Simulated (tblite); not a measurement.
## Geometry relaxation, with input and output: C5H11NOSi2

C5H11NOSi2, computed with GFN2-xTB geometry optimisation, gas phase (tblite 0.8.0).

It belongs to a series of runs on one base structure; here: constitutional isomer.

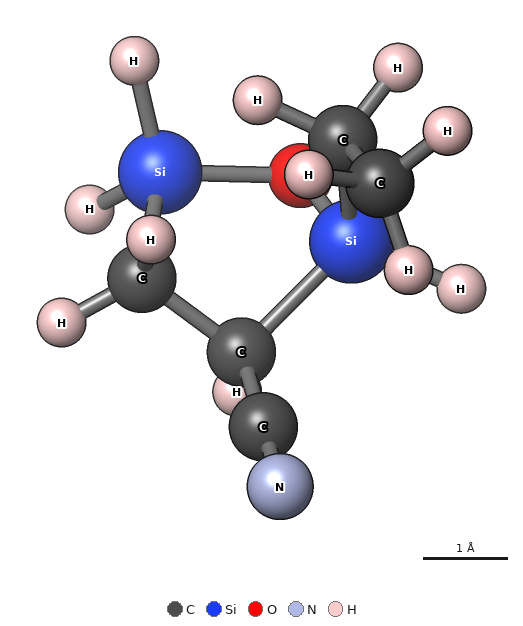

Fig. 1: The input geometry (ball-and-stick view, seen at a tilt). Bond lengths as drawn: C–C 1.45 to 1.51 Å, C–H 1.09 to 1.13 Å, C–N 1.14 Å, C–Si 1.83 to 1.88 Å, H–Si 1.45 to 1.46 Å and O–Si 1.73 to 1.74 Å.

Summary

| quantity | value |
| --- | --- |
| outcome | converged |
| total energy | −729.7521 eV |
| hardware | 1 CPU thread, shared host |
| wall time | 2.9 s |
| peak memory | 0.18 GiB |

The input
```
{"job": {"kind": "relax", "xc": "GFN2-xTB", "basis": "xTB"}, "charge": 0, "multiplicity": 1}
C      2.225700    -0.960800     0.081300
C      1.472600     0.303700     0.420000
Si     0.276600     0.834700    -0.863600
O     -0.503400     2.246300    -0.244300
Si    -1.484800     1.499400     0.979600
C     -1.553900    -0.328000     0.539200
C     -1.227000    -0.291900    -0.928300
C     -0.904200    -1.589400    -1.476400
N     -0.658500    -2.618800    -1.911900
H      1.943900    -1.341200    -0.912400
H      2.022300    -1.706000     0.885000
H      3.296600    -0.743500     0.099500
H      1.002200     0.220600     1.442600
H      2.207100     1.155100     0.538500
H      0.859400     1.037800    -2.178200
H     -2.863600     1.967500     0.937800
H     -0.829300     1.702500     2.264800
H     -2.554700    -0.746800     0.754800
H     -0.745500    -0.892900     1.049800
H     -1.986700     0.262400    -1.480700
```

The first line tells a small driver script what to run in tblite; the rest is the geometry in Å.

Run as:
```bash
OMP_NUM_THREADS=1 python <driver script> task.json out
```

Output
```
step      E/eV     max force
  0    -728.51214    2.822
  1    -728.81537    1.729
  2    -728.80404    6.510
  3    -728.98471    1.105
  4    -729.03844    0.767
  5    -729.11432    0.519
  6    -729.15492    0.485
  7    -729.18496    0.433
  8    -729.21588    0.445
  9    -729.24421    0.458
 10    -729.27081    0.416
 11    -729.29643    0.384
 12    -729.32202    0.378
 13    -729.34314    0.349
 14    -729.36014    0.257
 15    -729.37438    0.247
 16    -729.38639    0.232
 17    -729.39929    0.281
 18    -729.41320    0.253
 19    -729.42493    0.267
 20    -729.43357    0.210
 21    -729.44016    0.199
 22    -729.44646    0.219
 23    -729.45438    0.245
 24    -729.46320    0.235
 25    -729.47170    0.204
 26    -729.48007    0.229
 27    -729.49002    0.284
 28    -729.50177    0.277
 29    -729.51315    0.220
 30    -729.52294    0.265
 31    -729.53189    0.257
 32    -729.54145    0.268
 33    -729.55216    0.267
 34    -729.56257    0.245
 35    -729.57170    0.242
 36    -729.58062    0.315
 37    -729.59031    0.304
 38    -729.59850    0.315
 39    -729.59624    0.763
 40    -729.60884    0.173
 41    -729.61234    0.147
 42    -729.62154    0.187
 43    -729.62769    0.171
 44    -729.63347    0.162
 45    -729.63821    0.214
 46    -729.64143    0.158
 47    -729.64441    0.114
 48    -729.64663    0.101
 49    -729.64890    0.129
 50    -729.65108    0.154
 51    -729.65351    0.135
 52    -729.65590    0.088
 53    -729.65789    0.093
 54    -729.65933    0.083
 55    -729.66056    0.095
 56    -729.66179    0.075
 57    -729.66309    0.105
 58    -729.66448    0.108
 59    -729.66577    0.097
 60    -729.66726    0.095
 61    -729.66890    0.101
 62    -729.67042    0.112
 63    -729.67171    0.084
 64    -729.67296    0.092
 65    -729.67432    0.103
 66    -729.67583    0.108
 67    -729.67729    0.106
 68    -729.67889    0.096
 69    -729.68032    0.073
 70    -729.68169    0.079
 71    -729.68284    0.106
 72    -729.68446    0.124
 73    -729.68613    0.108
 74    -729.68793    0.097
 75    -729.68939    0.111
 76    -729.69085    0.083
 77    -729.69236    0.084
 78    -729.69418    0.103
 79    -729.69551    0.097
 80    -729.69657    0.073
 81    -729.69725    0.099
 82    -729.69802    0.064
 83    -729.69877    0.069
 84    -729.69921    0.055
 85    -729.69961    0.037
 86    -729.69995    0.037
 87    -729.70013    0.046
 88    -729.70049    0.058
 89    -729.70085    0.049
 90    -729.70135    0.045
 91    -729.70185    0.081
 92    -729.70239    0.134
 93    -729.70301    0.147
 94    -729.70381    0.109
 95    -729.70448    0.058
 96    -729.70520    0.069
 97    -729.70593    0.098
 98    -729.70665    0.103
 99    -729.70720    0.073
100    -729.70764    0.053
101    -729.70808    0.067
102    -729.70871    0.093
103    -729.70984    0.097
104    -729.71106    0.086
105    -729.71190    0.074
106    -729.71293    0.121
107    -729.71421    0.086
108    -729.71627    0.092
109    -729.71835    0.094
110    -729.72070    0.103
111    -729.72258    0.152
112    -729.72600    0.175
113    -729.72932    0.128
114    -729.73297    0.135
115    -729.73453    0.092
116    -729.73603    0.089
117    -729.73705    0.088
118    -729.73820    0.086
119    -729.73967    0.092
120    -729.74157    0.063
121    -729.74297    0.069
122    -729.74377    0.059
123    -729.74433    0.054
124    -729.74478    0.068
125    -729.74522    0.064
126    -729.74564    0.065
127    -729.74606    0.045
128    -729.74648    0.068
129    -729.74700    0.073
130    -729.74756    0.055
131    -729.74812    0.055
132    -729.74864    0.045
133    -729.74909    0.046
134    -729.74943    0.042
135    -729.74972    0.052
136    -729.74997    0.064
137    -729.75021    0.033
138    -729.75044    0.037
139    -729.75059    0.025
140    -729.75072    0.022
141    -729.75083    0.017
142    -729.75092    0.026
143    -729.75100    0.020
144    -729.75108    0.036
145    -729.75116    0.017
146    -729.75126    0.016
147    -729.75133    0.018
148    -729.75140    0.022
149    -729.75147    0.022
150    -729.75153    0.016
151    -729.75159    0.018
152    -729.75166    0.019
153    -729.75174    0.023
154    -729.75182    0.025
155    -729.75189    0.026
156    -729.75193    0.024
157    -729.75196    0.019
158    -729.75200    0.016
159    -729.75203    0.015
160    -729.75205    0.015
161    -729.75207    0.014
162    -729.75208    0.010
```

Trajectory as extended XYZ (Å, eV, eV/Å), 5 of the 163 frames kept, from step=0 to step=162
```
20
Properties=species:S:1:pos:R:3:forces:R:3 step=0 energy=-728.51214
C     2.2257   -0.9608    0.0813    0.3590  -0.7080   0.4880
C     1.4726    0.3037    0.4200    1.0510   1.0610   1.8180
Si    0.2766    0.8347   -0.8636   -0.3590   2.2060  -1.0700
O    -0.5034    2.2463   -0.2443   -0.5730  -2.6120   0.9020
Si   -1.4848    1.4994    0.9796    0.2550   1.6730  -0.0730
C    -1.5539   -0.3280    0.5392   -0.3540  -0.4560   0.7740
C    -1.2270   -0.2919   -0.9283    0.4760  -0.9470  -0.7070
C    -0.9042   -1.5894   -1.4764   -0.7700   0.7440   0.0470
N    -0.6585   -2.6188   -1.9119    0.1570  -0.1010   0.0220
H     1.9439   -1.3412   -0.9124    0.2090  -0.0940   0.5940
H     2.0223   -1.7060    0.8850    0.2140   0.1910  -0.9350
H     3.2966   -0.7435    0.0995   -0.1310  -0.3520  -0.1600
H     1.0022    0.2206    1.4426    0.4760   0.1260  -0.9710
H     2.2071    1.1551    0.5385   -0.6060  -0.7300  -0.0400
H     0.8594    1.0378   -2.1782   -0.0170   0.2710  -0.0790
H    -2.8636    1.9675    0.9378    0.1050   0.3130  -0.2010
H    -0.8293    1.7025    2.2648    0.0250   0.1380  -0.0270
H    -2.5547   -0.7468    0.7548    0.6060  -0.1980  -0.0510
H    -0.7455   -0.8929    1.0498   -0.9500  -0.0150  -0.0770
H    -1.9867    0.2624   -1.4807   -0.1730  -0.5080  -0.2560
20
Properties=species:S:1:pos:R:3:forces:R:3 step=40 energy=-729.60884
C     2.4433   -1.0714   -0.1253    0.0040   0.0500   0.0620
C     1.9208    0.3322    0.2102    0.0210   0.0280   0.0520
Si    0.3297    0.9179   -0.6526   -0.1090  -0.0430   0.0320
O    -0.4416    1.9420    0.3755   -0.0240   0.0780  -0.0210
Si   -1.8594    1.5418    1.0971    0.0330   0.0400   0.0130
C    -1.9810   -0.2547    0.4719    0.0290  -0.0370   0.0350
C    -1.1502   -0.3294   -0.8277   -0.0850  -0.0900   0.0420
C    -0.7493   -1.6724   -1.0907    0.0160   0.1220   0.0690
N    -0.3852   -2.7482   -1.2393   -0.0140  -0.1150  -0.0720
H     2.1666   -1.3987   -1.1265    0.0440   0.0960   0.0980
H     2.0502   -1.7919    0.5891   -0.0670  -0.0460  -0.1530
H     3.5289   -1.0900   -0.0423   -0.0310  -0.0470  -0.0340
H     1.7690    0.3929    1.2918   -0.0080   0.0230  -0.0310
H     2.7013    1.0662   -0.0067   -0.0660  -0.0190  -0.0920
H     0.4929    1.6376   -1.9195    0.0340  -0.0510   0.0800
H    -2.8936    2.4318    0.5853    0.0120   0.0110  -0.0520
H    -1.6400    1.6235    2.5310    0.0200   0.0300   0.0790
H    -3.0002   -0.6177    0.3175    0.1110   0.0250  -0.0640
H    -1.5273   -0.9164    1.2149   -0.0260  -0.0250  -0.0140
H    -1.7800    0.0154   -1.6568    0.1060  -0.0290  -0.0280
20
Properties=species:S:1:pos:R:3:forces:R:3 step=81 energy=-729.69725
C     2.4213   -1.0245   -0.1923    0.0360  -0.0610  -0.0180
C     1.9101    0.3502    0.2290    0.0390  -0.0110   0.0440
Si    0.3249    0.9158   -0.6454   -0.0050  -0.0350   0.0140
O    -0.4769    1.9865    0.3082    0.0170  -0.0320   0.0030
Si   -1.8511    1.5587    1.0978    0.0330   0.0110  -0.0310
C    -1.9406   -0.2626    0.5279   -0.0200  -0.0120   0.0390
C    -1.1170   -0.3733   -0.7726   -0.0220   0.0010   0.0440
C    -0.7565   -1.7316   -1.0167    0.0170   0.0450  -0.0360
N    -0.4755   -2.8299   -1.1866    0.0080   0.0140   0.0110
H     2.6043   -1.0518   -1.2649   -0.0260  -0.0200   0.0350
H     1.7047   -1.8075    0.0501    0.0470   0.0720  -0.0500
H     3.3574   -1.2530    0.3165   -0.0300   0.0040  -0.0180
H     1.7554    0.3580    1.3104   -0.0310  -0.0180   0.0110
H     2.6970    1.0820    0.0346   -0.0390   0.0360  -0.0080
H     0.5181    1.5774   -1.9328    0.0000   0.0070  -0.0130
H    -2.9159    2.3980    0.5654   -0.0170   0.0150  -0.0160
H    -1.5879    1.7062    2.5229   -0.0050   0.0040  -0.0050
H    -2.9501   -0.6432    0.3673    0.0050   0.0220   0.0230
H    -1.4883   -0.9011    1.2928   -0.0130  -0.0050  -0.0460
H    -1.7386   -0.0435   -1.6145    0.0060  -0.0370   0.0160
20
Properties=species:S:1:pos:R:3:forces:R:3 step=122 energy=-729.74377
C     2.6318   -0.9009   -0.4570    0.0000  -0.0020  -0.0040
C     1.8776    0.1598    0.3409    0.0160  -0.0080  -0.0170
Si    0.3255    0.7884   -0.5445   -0.0120  -0.0020  -0.0120
O    -0.4221    1.9406    0.3528   -0.0050  -0.0220   0.0150
Si   -1.8985    1.6755    1.0180    0.0030  -0.0140  -0.0040
C    -2.0707   -0.1778    0.5855    0.0350  -0.0260  -0.0270
C    -1.1820   -0.4291   -0.6521    0.0030  -0.0090   0.0010
C    -0.8163   -1.8011   -0.7815    0.0020  -0.0220   0.0460
N    -0.5008   -2.8999   -0.8693    0.0030   0.0210   0.0210
H     2.9035   -0.5183   -1.4389   -0.0180  -0.0350   0.0280
H     2.0211   -1.7909   -0.5901    0.0020   0.0380  -0.0330
H     3.5444   -1.1914    0.0605   -0.0030   0.0080  -0.0090
H     1.6317   -0.2492    1.3241   -0.0240   0.0340  -0.0150
H     2.5422    1.0105    0.5132   -0.0390  -0.0340   0.0280
H     0.5797    1.3806   -1.8574   -0.0150   0.0130   0.0050
H    -2.8537    2.5103    0.2990   -0.0020   0.0220  -0.0140
H    -1.7745    1.9577    2.4400    0.0140  -0.0130  -0.0020
H    -3.0947   -0.5017    0.3927    0.0380   0.0040   0.0020
H    -1.7039   -0.7878    1.4157   -0.0110   0.0140  -0.0210
H    -1.7454   -0.1647   -1.5545    0.0120   0.0320   0.0130
20
Properties=species:S:1:pos:R:3:forces:R:3 step=162 energy=-729.75208
C     2.6530   -0.8599   -0.5320    0.0010   0.0030  -0.0010
C     1.8513    0.0969    0.3454    0.0040  -0.0020  -0.0010
Si    0.3250    0.7843   -0.5362    0.0020  -0.0010   0.0000
O    -0.4071    1.9368    0.3701   -0.0020  -0.0010  -0.0010
Si   -1.9039    1.7013    0.9980    0.0000   0.0020   0.0050
C    -2.0915   -0.1521    0.5772    0.0030   0.0000  -0.0020
C    -1.1726   -0.4442   -0.6276    0.0030  -0.0010  -0.0040
C    -0.7837   -1.8159   -0.6584    0.0020  -0.0090  -0.0030
N    -0.4468   -2.9116   -0.6543   -0.0020   0.0080   0.0050
H     2.9776   -0.3627   -1.4427    0.0020  -0.0010  -0.0020
H     2.0506   -1.7205   -0.8104   -0.0030  -0.0030   0.0010
H     3.5350   -1.2177   -0.0047   -0.0010   0.0020  -0.0020
H     1.5575   -0.4252    1.2591   -0.0020   0.0040   0.0040
H     2.4930    0.9244    0.6533   -0.0030   0.0010   0.0020
H     0.5688    1.3899   -1.8443   -0.0010  -0.0010   0.0020
H    -2.8234    2.5524    0.2502    0.0030   0.0020   0.0020
H    -1.7998    1.9862    2.4211    0.0000  -0.0040  -0.0030
H    -3.1130   -0.4651    0.3606   -0.0010   0.0010   0.0000
H    -1.7598   -0.7533    1.4275   -0.0020   0.0000   0.0000
H    -1.7153   -0.2333   -1.5550   -0.0040  -0.0020  -0.0020
```

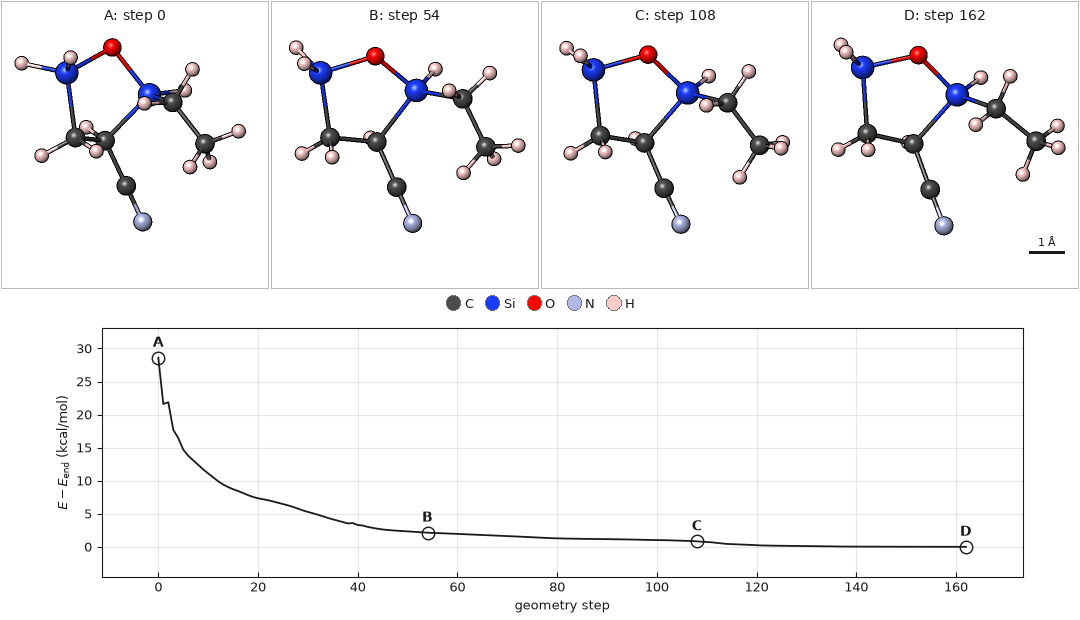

Fig. 2: Frames of the relaxation (ball-and-stick view, seen at a tilt) above the curves, on which the letters mark them (steps are counted from 0).

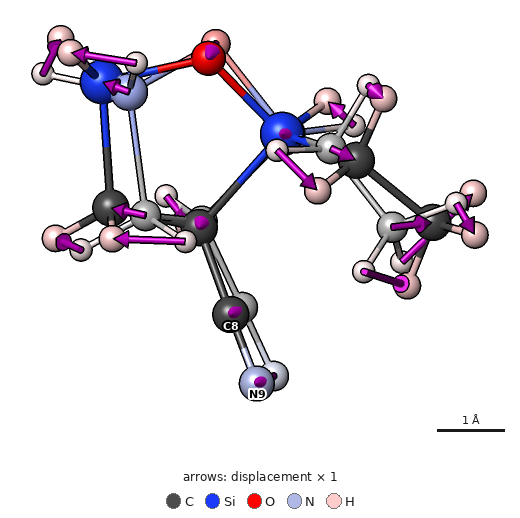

Fig. 3: Start (faint) and end (solid) with the displacements as pink arrows, at true length (ball-and-stick view, seen at a tilt). The two geometries are laid on each other by the best rigid fit. The atom that moves furthest after the best rigid fit is H11 (1.69 Å). By element the largest moves are H 1.69 Å, N 1.27 Å, C 0.83 Å, O 0.71 Å, Si 0.47 Å. Distances before and after: O4–Si5 1.738 → 1.640 Å, Si3–O4 1.728 → 1.639 Å, Si3–C7 1.880 → 1.939 Å, C2–Si3 1.833 → 1.892 Å. Among the angles that change: Si3–O4–Si5 99.0° → 121.2°, Si3–C7–C6 98.9° → 107.6°, O4–Si5–C6 105.9° → 98.3°. After 162 geometry steps the energy has fallen by 28.6 kcal/mol. Largest force component: 2.6 eV/Å at the start, 0.009 eV/Å at the end. (Atoms are counted from 1 in the order of the input.)

Hardware used: one thread of Arm Neoverse N1. The machine was shared with other jobs.
